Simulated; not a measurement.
**KY3: one candidate structure**

Where does KY3 go from the start given, Ni3Sn (D0_19) type (P6_3/mmc, No. 194)?

Computed with an electronic-structure code (DFT PBE, scalar-relativistic, plane waves, PAW, unless a step's input says otherwise).

## 1. Starting point

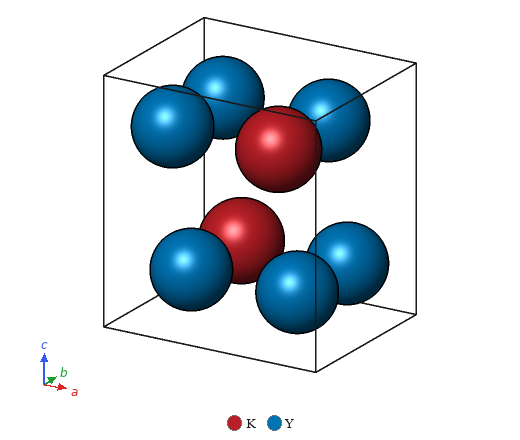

The starting structure, seen slightly off an axis (potassium red, yttrium blue).

Coordinates:

```xyz
8
Lattice="6.9853 0.0000 0.0000 -3.4926 6.0494 0.0000 0.0000 0.0000 5.6068" Properties=species:S:1:pos:R:3 pbc="T T T"
K     0.0000    4.0330    1.4017
K     3.4926    2.0165    4.2051
Y     3.4926    4.0289    1.4017
Y    -1.7428    5.0392    4.2051
Y     1.7498    1.0103    1.4017
Y     0.0000    2.0205    4.2051
Y     5.2355    1.0103    1.4017
Y     1.7428    5.0392    4.2051
```

## 2. Probe: one point at the start

Contents of input.yaml:

```yaml
crystal:
  lattice:
    - [6.9852757883, 0.0, 0.0]
    - [-3.4926378941, 6.0494262851, 0.0]
    - [0.0, 0.0, 5.6067615945]
  atoms:
    - { symbol: K, position: [0.3333333333, 0.6666666667, 0.25] }
    - { symbol: K, position: [0.6666666667, 0.3333333333, 0.75] }
    - { symbol: "Y", position: [0.833, 0.666, 0.25] }
    - { symbol: "Y", position: [0.167, 0.833, 0.75] }
    - { symbol: "Y", position: [0.334, 0.167, 0.25] }
    - { symbol: "Y", position: [0.167, 0.334, 0.75] }
    - { symbol: "Y", position: [0.833, 0.167, 0.25] }
    - { symbol: "Y", position: [0.666, 0.833, 0.75] }
basis:
  ecutwfc: 420
kpoints:
  mp_grid: { grid: [3, 3, 4] }
hamiltonian:
  xc: pbe
scf:
  occupations: { method: gaussian, width: 0.1 }
  lower_state_search: "off"
output:
  forces: true
  stress: true
  eigenvalues: true
```

The run is started by

```bash
dft run input.yaml --threads 1 --pin off --max-ram 2560MiB --backend cpu --events-out ev --progress --plain --runs-dir out
```

The log of the run, shortened:

```text
[...]
SCF converged after 8 iterations
Free energy (F): -26162.201067 eV
[...]
E sigma→0 (E₀):  -26162.167616 eV
Entropy (-TS):   -0.066902 eV (-8.363 meV/atom)
Fermi energy:    9.644789 eV
[...]
--- Forces (eV/Å), atoms counted from 1 ---
  atom   1  K      0.00000000    -0.00000000     0.00000000
  atom   2  K     -0.00000000     0.00000000     0.00000000
  atom   3  Y      0.00000000     0.45744911     0.00000000
  atom   4  Y     -0.39616255     0.22872455     0.00000000
  atom   5  Y     -0.39616255    -0.22872455     0.00000000
  atom   6  Y     -0.00000000    -0.45744911     0.00000000
  atom   7  Y      0.39616255    -0.22872455     0.00000000
  atom   8  Y      0.39616255     0.22872455     0.00000000
[...]
--- Stress (GPa, compression-positive) ---
        7.736671      -0.000000      -0.000000
       -0.000000       7.736671       0.000000
       -0.000000       0.000000       7.184443
  P = ⅓ Tr σ = 7.5526 GPa (75.526 kbar)
--- Band table (eV; the first three rows and the last of 9) ---
[...]
```

It took 8.1 s on 1 thread of Arm Neoverse V1, shared host; peak memory 0.46 GiB.

From the probe: pressure 7.6 GPa, largest force 0.46 eV/Å, gap on this mesh none (metal). Stress or forces are large, so a loose relaxation on a coarse mesh comes first.

## 3. Coarse relaxation

input.yaml: that of step 2 with these lines changed.

```diff
@@ -27 +27,6 @@
   eigenvalues: true
+relax:
+  adjacent_minimum: "off"
+  f_tol: 0.04
+  max_steps: 70
+  cell: { stress_tol: 0.4 }
```

The run is started by

```bash
dft run input.yaml --threads 1 --pin off --max-ram 2560MiB --backend cpu --events-out ev --progress --plain --runs-dir out
```

The log of the run:

```text
Warning: RAYON_NUM_THREADS=1 ignored (pool sized by the plan → 1); use --threads N
Engine: dft, aarch64-unknown-linux-gnu
Pseudopotentials: kind: paw
Pseudopotential: K, paw, valence charge 9, recommended cutoff 420 eV (normal), K.paw
Pseudopotential: Y, paw, valence charge 11, recommended cutoff 420 eV (normal), Y.paw
Functional definition: PBE
  parameter kappa = 0.804
  parameter beta = 0.06672455060314922
  exchange = pbe_x(kappa = kappa, mu = beta*pi^2/3)
  correlation = pbe_c(beta = beta)
Crystal: 8 atoms, lattice volume = 236.924 Å³
Basis set: ecut = 420 eV, 4633 PW (Γ), exchange–correlation on 96×96×80 points (8 copies of the dense FFT grid, shifted against one another)
Bands: 51, of which v1, the nominal top of the filled ones, is band 42 counted from 1 (41 counted from 0)
Symmetry: 24 space group operations
Space group: P63/mmc (ITA 194), of the structure as read, at distance tolerance 6.2e-5 Å
k-points: 9 of 36
Non-local potential: K, projectors of the file, l = 0: 3, l = 1: 2, l = 2: 2
Non-local potential: Y, projectors of the file, l = 0: 3, l = 1: 2, l = 2: 2, l = 3: 1
PAW form: soft (Blöchl's): semilocal exchange-correlation on the pseudo side does not see the compensation charge
PAW one-centre angular grid: K, 110 points (default); XC on 64 Gauss nodes
PAW one-centre angular grid: Y, 590 points (default); XC on 64 Gauss nodes
Initial density: superposition of atomic densities (neutral atoms: chi_scale 0, normalization atom), corrected by the library's trained network
Initial wavefunctions: pseudopotential atomic-orbital guess
Functional: x = pbe(κ = 0.804, μ = 0.2195149727645171), c = pbe(β = 0.06672455060314922)
SCF iter   1: F=—  HF=-26162.216266 eV  |F-HF|=—  |Δ(HF+E_count)|=         —  Δρ=3.53e-3  dr2=8.97e-2  ethr=1.77e-3  ⟨swp⟩=8.6  Hψ=2037  notcnv=0
preconditioner: auto → Kerker (q_TF=auto, 2.295 Å⁻¹)  [metal: Δε(μ)=0.100 eV  Ē_g=1.951 eV  σ=0.100 eV  W_gap=0.44  n_scr=46 (ndim 8)  ℏωp=10.8 eV  f_vac=0.000  D(μ)=13.04/eV (n_scr^D=136)]
SCF iter   2: F=—  HF=-26162.209786 eV  |F-HF|=—  |Δ(HF+E_count)|=   6.48e-3  Δρ=2.33e-3  dr2=4.36e-2  ethr=1.07e-4  ⟨swp⟩=1.2  Hψ=533  notcnv=0
SCF iter   3: F=—  HF=-26162.201367 eV  |F-HF|=—  |Δ(HF+E_count)|=   8.42e-3  Δρ=5.15e-4  dr2=1.41e-3  ethr=5.19e-5  ⟨swp⟩=2.1  Hψ=541  notcnv=0
SCF iter   4: F=—  HF=-26162.201147 eV  |F-HF|=—  |Δ(HF+E_count)|=   2.20e-4  Δρ=2.37e-4  dr2=2.89e-4  ethr=1.68e-6  ⟨swp⟩=1.7  Hψ=465  notcnv=0
SCF iter   5: F=—  HF=-26162.201071 eV  |F-HF|=—  |Δ(HF+E_count)|=   7.59e-5  Δρ=5.65e-5  dr2=1.78e-5  ethr=3.44e-7  ⟨swp⟩=2.0  Hψ=555  notcnv=0
SCF iter   6: F=—  HF=-26162.201067 eV  |F-HF|=—  |Δ(HF+E_count)|=   3.36e-6  Δρ=1.82e-5  dr2=2.45e-6  ethr=2.12e-8  ⟨swp⟩=2.0  Hψ=566  notcnv=0
SCF iter   7: F=—  HF=-26162.201067 eV  |F-HF|=—  |Δ(HF+E_count)|=   3.34e-7  Δρ=4.90e-6  dr2=1.16e-7  ethr=2.91e-9  ⟨swp⟩=2.0  Hψ=527  notcnv=0
SCF iter   8: F=-26162.201067 eV  HF=-26162.201067 eV  |F-HF|=1.55e-9  |Δ(HF+E_count)|=   1.22e-8  Δρ=1.08e-6  dr2=4.29e-9  ethr=1.19e-10  ⟨swp⟩=12.1  Hψ=1716  notcnv=0
SCF 1 converged in 8 iterations: F = -26162.201067 eV  dr2 = 4.29e-9
relax step   1: F+E_penalty+E_count = -26162.20106699 eV  Δ(F+E_penalty+E_count) = +0.000e0 eV  max|allowed force component| = 4.574e-1 eV/Å  Δτ_max = 0.0000 Å  P = +7.553 GPa  Ω = 236.924 Å³  (8 SCF iters, dr2 threshold 1.00e-7 eV, accepted)
Crystal: 8 atoms, lattice volume = 272.182 Å³
Basis set: ecut = 420 eV, 5335 PW (Γ), exchange–correlation on 96×96×80 points (8 copies of the dense FFT grid, shifted against one another)
Initial density: handed on by an earlier stage of this run
Initial wavefunctions: those handed on with the density
iter 1 solved again at ethr=4.81e-4 eV; its pass at ethr=3.10e-3 eV (dr2=4.04e-1 eV) is discarded
SCF iter   1: F=—  HF=-26163.414767 eV  |F-HF|=—  |Δ(HF+E_count)|=         —  Δρ=6.09e-3  dr2=4.03e-1  ethr=4.81e-4  ⟨swp⟩=1.4  Hψ=2069  notcnv=0
preconditioner: auto → Kerker (q_TF=auto, 2.243 Å⁻¹)  [metal: Δε(μ)=0.036 eV  Ē_g=1.814 eV  σ=0.100 eV  W_gap=0.20  n_scr=46 (ndim 8)  ℏωp=10.1 eV  f_vac=0.000  D(μ)=16.32/eV (n_scr^D=150)]
SCF iter   2: F=—  HF=-26163.363749 eV  |F-HF|=—  |Δ(HF+E_count)|=   5.10e-2  Δρ=3.30e-3  dr2=1.26e-1  ethr=4.79e-4  ⟨swp⟩=1.1  Hψ=460  notcnv=0
SCF iter   3: F=—  HF=-26163.340498 eV  |F-HF|=—  |Δ(HF+E_count)|=   2.33e-2  Δρ=7.62e-4  dr2=3.83e-3  ethr=1.50e-4  ⟨swp⟩=2.0  Hψ=534  notcnv=0
SCF iter   4: F=—  HF=-26163.339502 eV  |F-HF|=—  |Δ(HF+E_count)|=   9.96e-4  Δρ=2.39e-4  dr2=4.05e-4  ethr=4.56e-6  ⟨swp⟩=2.0  Hψ=549  notcnv=0
SCF iter   5: F=—  HF=-26163.339358 eV  |F-HF|=—  |Δ(HF+E_count)|=   1.44e-4  Δρ=4.57e-5  dr2=1.19e-5  ethr=4.83e-7  ⟨swp⟩=2.0  Hψ=609  notcnv=0
SCF iter   6: F=-26163.339359 eV  HF=-26163.339359 eV  |F-HF|=1.20e-7  |Δ(HF+E_count)|=   3.44e-7  Δρ=1.02e-5  dr2=4.21e-7  ethr=9.52e-10  ⟨swp⟩=6.0  Hψ=2106  notcnv=0
SCF 2 converged in 6 iterations: F = -26163.339359 eV  dr2 = 4.21e-7
relax step   2: F+E_penalty+E_count = -26163.33935859 eV  Δ(F+E_penalty+E_count) = -1.138e0 eV  max|allowed force component| = 1.908e-1 eV/Å  Δτ_max = 0.0657 Å  P = +2.214 GPa  Ω = 272.182 Å³  energy of the carried Pulay correction = -8.527e-4 eV  (6 SCF iters, dr2 threshold 8.00e-7 eV, accepted)
Crystal: 8 atoms, lattice volume = 290.410 Å³
Basis set: ecut = 420 eV, 5659 PW (Γ), exchange–correlation on 96×96×80 points (8 copies of the dense FFT grid, shifted against one another)
iter 1 solved again at ethr=2.19e-4 eV; its pass at ethr=3.10e-3 eV (dr2=1.84e-1 eV) is discarded
SCF iter   1: F=—  HF=-26163.577929 eV  |F-HF|=—  |Δ(HF+E_count)|=         —  Δρ=3.86e-3  dr2=1.84e-1  ethr=2.19e-4  ⟨swp⟩=1.1  Hψ=2197  notcnv=0
preconditioner: auto → Kerker (q_TF=auto, 2.219 Å⁻¹)  [metal: Δε(μ)=0.014 eV  Ē_g=1.750 eV  σ=0.100 eV  W_gap=0.08  n_scr=58 (ndim 8)  ℏωp=9.7 eV  f_vac=0.000  D(μ)=18.64/eV (n_scr^D=192)]
SCF iter   2: F=—  HF=-26163.557559 eV  |F-HF|=—  |Δ(HF+E_count)|=   2.04e-2  Δρ=2.05e-3  dr2=5.84e-2  ethr=2.19e-4  ⟨swp⟩=1.1  Hψ=462  notcnv=0
SCF iter   3: F=—  HF=-26163.548821 eV  |F-HF|=—  |Δ(HF+E_count)|=   8.74e-3  Δρ=3.63e-4  dr2=8.03e-4  ethr=6.95e-5  ⟨swp⟩=2.0  Hψ=542  notcnv=0
SCF iter   4: F=—  HF=-26163.548674 eV  |F-HF|=—  |Δ(HF+E_count)|=   1.47e-4  Δρ=1.24e-4  dr2=1.20e-4  ethr=9.56e-7  ⟨swp⟩=2.0  Hψ=543  notcnv=0
SCF iter   5: F=—  HF=-26163.548639 eV  |F-HF|=—  |Δ(HF+E_count)|=   3.53e-5  Δρ=2.69e-5  dr2=6.92e-6  ethr=1.42e-7  ⟨swp⟩=2.2  Hψ=618  notcnv=0
SCF iter   6: F=-26163.548638 eV  HF=-26163.548638 eV  |F-HF|=2.22e-7  |Δ(HF+E_count)|=   9.62e-7  Δρ=6.48e-6  dr2=3.74e-7  ethr=9.52e-10  ⟨swp⟩=8.0  Hψ=1842  notcnv=0
SCF 3 converged in 6 iterations: F = -26163.548638 eV  dr2 = 3.74e-7
relax step   3: F+E_penalty+E_count = -26163.54863791 eV  Δ(F+E_penalty+E_count) = -2.093e-1 eV  max|allowed force component| = 1.166e-1 eV/Å  Δτ_max = 0.0477 Å  P = +0.589 GPa  Ω = 290.410 Å³  energy of the carried Pulay correction = -1.249e-3 eV  (6 SCF iters, dr2 threshold 8.00e-7 eV, accepted)
[... 11 lines left out ...]
relax step   4: F+E_penalty+E_count = -26163.61740199 eV  Δ(F+E_penalty+E_count) = -6.876e-2 eV  max|allowed force component| = 3.410e-2 eV/Å  Δτ_max = 0.0645 Å  P = +0.333 GPa  Ω = 299.776 Å³  energy of the carried Pulay correction = -1.443e-3 eV  (6 SCF iters, dr2 threshold 8.00e-7 eV, accepted)
[... 12 lines left out ...]
relax step   5: F+E_penalty+E_count = -26163.64896039 eV  Δ(F+E_penalty+E_count) = -3.156e-2 eV  max|allowed force component| = 4.733e-2 eV/Å  Δτ_max = 0.0272 Å  P = -0.230 GPa  Ω = 310.965 Å³  energy of the carried Pulay correction = -1.665e-3 eV  (6 SCF iters, dr2 threshold 8.00e-7 eV, accepted)
[... 10 lines left out ...]
relax step   6: F+E_penalty+E_count = -26163.65172169 eV  Δ(F+E_penalty+E_count) = -2.761e-3 eV  max|allowed force component| = 2.595e-2 eV/Å  Δτ_max = 0.0186 Å  P = +0.034 GPa  Ω = 310.255 Å³  energy of the carried Pulay correction = -1.651e-3 eV  (6 SCF iters, dr2 threshold 1.40e-7 eV, accepted)
Basis set: ecut = 420 eV, 6085 PW (Γ), exchange–correlation on 108×108×80 points (8 copies of the dense FFT grid, shifted against one another)
Initial wavefunctions: pseudopotential atomic-orbital guess (no wavefunctions were taken with the density)
iter 1 solved again at ethr=1.58e-6 eV; its pass at ethr=3.10e-3 eV (dr2=1.33e-3 eV) is discarded
SCF iter   1: F=—  HF=-26163.656259 eV  |F-HF|=—  |Δ(HF+E_count)|=         —  Δρ=1.10e-4  dr2=5.69e-6  ethr=1.58e-6  ⟨swp⟩=3.6  Hψ=3040  notcnv=0
eigensolver tolerance schedule: the retry pair's looser diagonalisation over-reported the residual by 231.77 of it (diagonalisation noise at 0.13 of the residual, at the tolerance the schedule requests for it); recorded, not acted on — ethr = c·dr2/N_el stays at c = 1.0e-1
preconditioner: auto → Kerker (q_TF=auto, 2.194 Å⁻¹)  [metal: Δε(μ)=0.021 eV  Ē_g=1.743 eV  σ=0.100 eV  W_gap=0.12  n_scr=58 (ndim 8)  ℏωp=9.4 eV  f_vac=0.000  D(μ)=14.47/eV (n_scr^D=136)]
SCF iter   2: F=—  HF=-26163.656419 eV  |F-HF|=—  |Δ(HF+E_count)|=   1.60e-4  Δρ=5.63e-5  dr2=1.36e-6  ethr=6.78e-9  ⟨swp⟩=2.3  Hψ=798  notcnv=0
SCF iter   3: F=—  HF=-26163.656428 eV  |F-HF|=—  |Δ(HF+E_count)|=   9.00e-6  Δρ=4.73e-6  dr2=4.03e-8  ethr=1.62e-9  ⟨swp⟩=2.0  Hψ=788  notcnv=0
SCF iter   4: F=-26163.656428 eV  HF=-26163.656428 eV  |F-HF|=1.32e-9  |Δ(HF+E_count)|=   4.46e-8  Δρ=5.59e-7  dr2=2.60e-9  ethr=6.10e-12  ⟨swp⟩=9.7  Hψ=1746  notcnv=0
SCF 7 converged in 4 iterations: F = -26163.656428 eV  dr2 = 2.60e-9
relax step   7: F+E_penalty+E_count = -26163.65642798 eV  Δ(F+E_penalty+E_count) = -4.706e-3 eV  max|allowed force component| = 2.621e-2 eV/Å  Δτ_max = 0.0000 Å  P = +0.066 GPa  Ω = 310.255 Å³  stress off target by 8.63e-2 GPa  SCF on the basis re-selected at this cell (its energy is not comparable with the rows above)  (4 SCF iters)
basis re-selected at this cell: Δ(F+E_penalty+E_count) = -4.706e-3 eV, ΔP = +0.031 GPa vs the last step (what re-selecting the basis moved, of the pressure what is left beyond the Pulay correction that the steps carried, after the strain that the cell walked since its last selection, with what the two solves' SCF thresholds leave and, on support functions, any second-order correction that the steps lacked; it is no measure of the basis error at this ecutwfc). The dense FFT grid was sized anew with the basis: this SCF ran on 54×54×40 points, the steps before it on 48×48×40, so part of this shift can come from that change (see relax.cell in the input reference). This SCF's stress stands 8.63e-2 GPa from its target on what of the cell is left free (relax.cell.stress_tol is 4.00e-1 GPa) and its largest allowed force component is 2.62e-2 eV/Å (relax.f_tol is 4.00e-2 eV/Å): within both
SCF converged after 4 iterations
Free energy (F): -26163.656428 eV
Harris-Foulkes:  -26163.656428 eV  (|F-HF|=1.32e-9)
Internal energy: -26163.584085 eV  (E = F + TS)
E sigma→0 (E₀):  -26163.620256 eV
Entropy (-TS):   -0.072343 eV (-9.043 meV/atom)
Fermi energy:    6.878580 eV
--- Per-component energies (eV) ---
  E_band       = -1082.374831
  E_kinetic    = 2327.785424
  E_local      = -5530.925748  (includes V_loc(G=0)·N_el)
  E_nonlocal   = 328.699819
  E_hartree    = 1841.663176
  E_xc         = -1302.069778
  E_vxc        = -1513.216336  (∫ρ·V_xc dr)
  E_paw        = -18516.232460  (= ΣΔE_a)
  E_vpaw       = -378.046202  (= ΣTr[D̂ρ^β])
  E_aug_tail   = 0.000012  (compensation charges beyond the density's cutoff)
  E_ewald      = -5312.504531
  E_smearing   = -0.072343  (= −TS)
  E_closure    = -0.000000  (closes the sum)
  Σ components = -26163.656428   (vs F -26163.656428, Δ=0.00e0)
--- Forces (eV/Å), atoms counted from 1 ---
  atom   1  K      0.00000000     0.00000000     0.00000000
  atom   2  K     -0.00000000    -0.00000000     0.00000000
  atom   3  Y     -0.00000000    -0.02620549     0.00000000
  atom   4  Y      0.02269462    -0.01310275     0.00000000
  atom   5  Y      0.02269462     0.01310275     0.00000000
  atom   6  Y      0.00000000     0.02620549     0.00000000
  atom   7  Y     -0.02269462     0.01310275     0.00000000
  atom   8  Y     -0.02269462    -0.01310275     0.00000000
  max |Σ_I F_I| component: 5.20e-18 eV/Å
--- Stress (GPa, compression-positive) ---
        0.086347      -0.000000      -0.000000
       -0.000000       0.086347       0.000000
       -0.000000       0.000000       0.023968
  P = ⅓ Tr σ = 0.0656 GPa (0.656 kbar)
--- Band table (eV; the first three rows and the last of 9) ---
  k-point 0: bands = ["-36.2348", "-36.2008", "-36.2008", "-36.1823", "-36.1748", "-36.1748", "-23.6410", "-23.6404", "-16.4119", "-16.3581", "-16.2784", "-16.2784", "-16.2740", "-16.2740", "-16.2544", "-16.2445", "-16.2445", "-16.2102", "-16.0632", "-16.0632", "-16.0621", "-16.0596", "-16.0596", "-16.0565", "-16.0565", "-15.9825", "-7.2415", "-7.2338", "-7.1823", "-7.1823", "-7.1722", "-7.1722", "2.8595", "5.3532", "5.3532", "5.6896", "6.0690", "6.0733", "6.1206", "6.2616", "6.2616", "6.8154", "6.8162", "6.8162", "6.9091", "6.9091", "7.7557", "8.0838", "8.0838", "8.2385", "8.4597"]
  k-point 1: bands = ["-36.2271", "-36.1970", "-36.1970", "-36.1900", "-36.1786", "-36.1786", "-23.6409", "-23.6405", "-16.3849", "-16.3564", "-16.3551", "-16.3551", "-16.2936", "-16.2936", "-16.2354", "-16.1889", "-16.1582", "-16.1582", "-16.0841", "-16.0723", "-16.0723", "-16.0594", "-16.0594", "-16.0358", "-16.0358", "-16.0336", "-7.2433", "-7.2382", "-7.1802", "-7.1802", "-7.1730", "-7.1730", "3.2373", "5.2657", "5.4314", "5.4314", "5.7537", "6.0132", "6.2089", "6.2089", "6.7517", "6.8032", "6.8032", "6.9244", "7.1541", "7.1541", "7.9331", "8.0893", "8.1158", "8.1158", "8.1822"]
  k-point 2: bands = ["-36.2086", "-36.2086", "-36.1878", "-36.1878", "-36.1878", "-36.1878", "-23.6407", "-23.6407", "-16.3578", "-16.3578", "-16.3569", "-16.3569", "-16.3569", "-16.3569", "-16.1490", "-16.1490", "-16.1369", "-16.1369", "-16.0702", "-16.0702", "-16.0702", "-16.0702", "-16.0592", "-16.0592", "-16.0592", "-16.0592", "-7.2438", "-7.2438", "-7.1760", "-7.1760", "-7.1760", "-7.1760", "4.2197", "4.2197", "5.7630", "5.7630", "5.7630", "5.7630", "5.7809", "5.7809", "7.1159", "7.1159", "7.2485", "7.2485", "7.2485", "7.2485", "7.9098", "7.9098", "7.9098", "7.9098", "8.1135"]
  k-point 8: bands = ["-36.2076", "-36.2076", "-36.1889", "-36.1889", "-36.1878", "-36.1878", "-23.6407", "-23.6407", "-16.3525", "-16.3525", "-16.3504", "-16.3504", "-16.3426", "-16.3426", "-16.1479", "-16.1479", "-16.1388", "-16.1388", "-16.0898", "-16.0898", "-16.0721", "-16.0721", "-16.0637", "-16.0637", "-16.0597", "-16.0597", "-7.2444", "-7.2444", "-7.1791", "-7.1791", "-7.1779", "-7.1779", "4.8952", "4.8952", "5.2352", "5.2352", "5.7180", "5.7180", "6.6201", "6.6201", "6.6320", "6.6320", "7.1816", "7.1816", "7.3905", "7.3905", "7.4668", "7.4668", "7.6266", "7.6266", "7.8043"]
--- Relaxed structure (6 steps of the walk, 6 accepted, 1 SCFs on fresh bases) ---
  F+E_penalty+E_count = -26163.65642798 eV   max|allowed force component| = 2.621e-2 eV/Å   (the final SCF, on the basis selected at the relaxed cell)
  cell:  # Å, volume = 310.2553 Å³
    - [7.888323509691938, -3.259945382335897e-11, 2.536496226365779e-34]
    - [-3.9441617548177375, 6.831488552679541, -5.818493462452553e-34]
    - [2.035929583523397e-34, -4.217282708727037e-34, 5.7573041447418785]
  atoms:
    - { symbol: K, position: [0.33333333333333337, 0.6666666666666667, 0.25] }
    - { symbol: K, position: [0.6666666666666669, 0.3333333333333333, 0.7499999999999999] }
    - { symbol: Y, position: [0.8514877745754796, 0.7029755491509593, 0.25] }
    - { symbol: Y, position: [0.14851222542452036, 0.8514877745754796, 0.7499999999999999] }
    - { symbol: Y, position: [0.2970244508490408, 0.14851222542452036, 0.25] }
    - { symbol: Y, position: [0.14851222542452036, 0.2970244508490407, 0.7499999999999999] }
    - { symbol: Y, position: [0.8514877745754798, 0.14851222542452042, 0.25] }
    - { symbol: Y, position: [0.7029755491509595, 0.8514877745754798, 0.7499999999999999] }
```

Run time: 59 s. Hardware: 1 thread of Arm Neoverse V1, shared host; peak memory 0.53 GiB.

The steps of the relaxation:

```
step  E - E(step 1) (eV/cell)  largest force component (eV/Å)  pressure (GPa)  volume (Å³)
   1                   0.0000                          0.4574            7.55       236.92
   2                  -1.1383                          0.1908            2.21       272.18
   3                  -1.3476                          0.1166            0.59       290.41
   4                  -1.4163                          0.0341            0.33       299.78
   5                  -1.4479                          0.0473           -0.23       310.97
   6                  -1.4507                          0.0259            0.03       310.26
   7                  -1.4554                          0.0262            0.07       310.26
```

Step 1 is the start. Step 7 repeats the geometry before it on a plane-wave basis chosen anew for that cell, so its energy need not be comparable with the rows above.

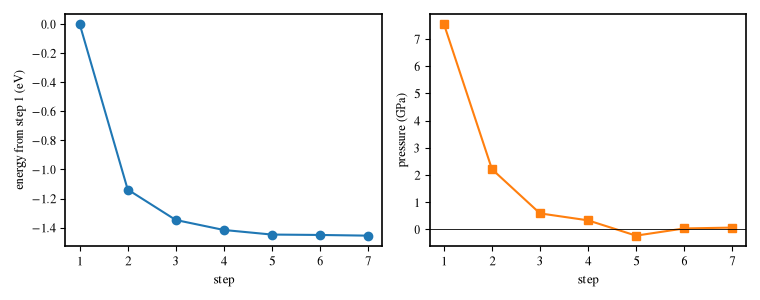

Energy and pressure along the relaxation.

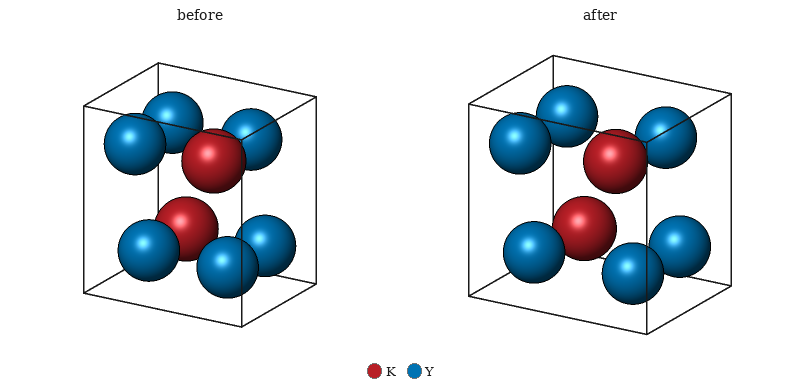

Before and after, at one scale.

|  | before | after | change |
| --- | --- | --- | --- |
| a (Å) | 6.985 | 7.888 | +12.9 % |
| b (Å) | 6.985 | 7.888 | +12.9 % |
| c (Å) | 5.607 | 5.757 | +2.7 % |
| volume (Å³/atom) | 29.62 | 38.78 | +31.0 % |
| shortest distance (Å) | 3.451 | 3.515 | +1.8 % |
| space group (0.01 Å) | P6_3/mmc | P6_3/mmc | same |

The run keeps the 24 symmetry operations of the start, so it could not have lowered the symmetry.

(Part 1 of 2 ends here.)
